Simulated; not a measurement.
# Ge: one crystal, several gaps

Ge (space group Fd3̄m, No. 227), a = 5.673 Å. Every run used the same cell, in the unnamed code. It was relaxed with r²SCAN.

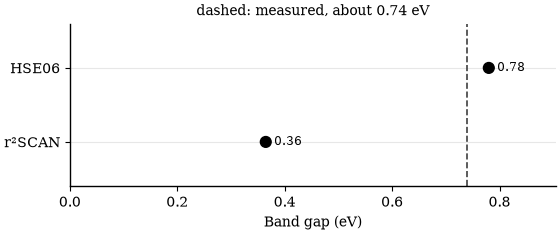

r²SCAN gives the smallest gap, 0.36 eV, and HSE06 the largest, 0.78 eV. Beside the measured gap of about 0.74 eV, r²SCAN lies 51 % too low and HSE06 5 % too high. The conduction bottom moves with the functional: at Γ with r²SCAN and at L with HSE06. None of the runs has spin–orbit coupling, which would lower the gaps somewhat.

Unless a measurement is named, the values are calculated.

Wall times in the study that this comes from, which may hold more runs than are used here (unnamed code, r2SCAN, Ge, 2 atoms, cutoff 500 eV), all on 4 threads of Intel Xeon at 2.50GHz (Skylake/Cascade Lake), shared host:

| run | k-mesh | dense mesh | runs | wall time |
| --- | --- | --- | --- | --- |
| SCF | 6×6×6 | – | 1 | 4.4 s |
| cell relaxation | 10×10×10 | – | 2 | 13 to 21 s each |
| SCF, dense-mesh levels and bands, from a saved state | 10×10×10 | 14×14×14 | 1 | 10 s |
| SCF and states at listed k-points, from a saved state | 10×10×10 | – | 3 | 5.1 to 11 s each |

Each time is that of one step. Some steps read the files of earlier runs, which need not all be listed here.
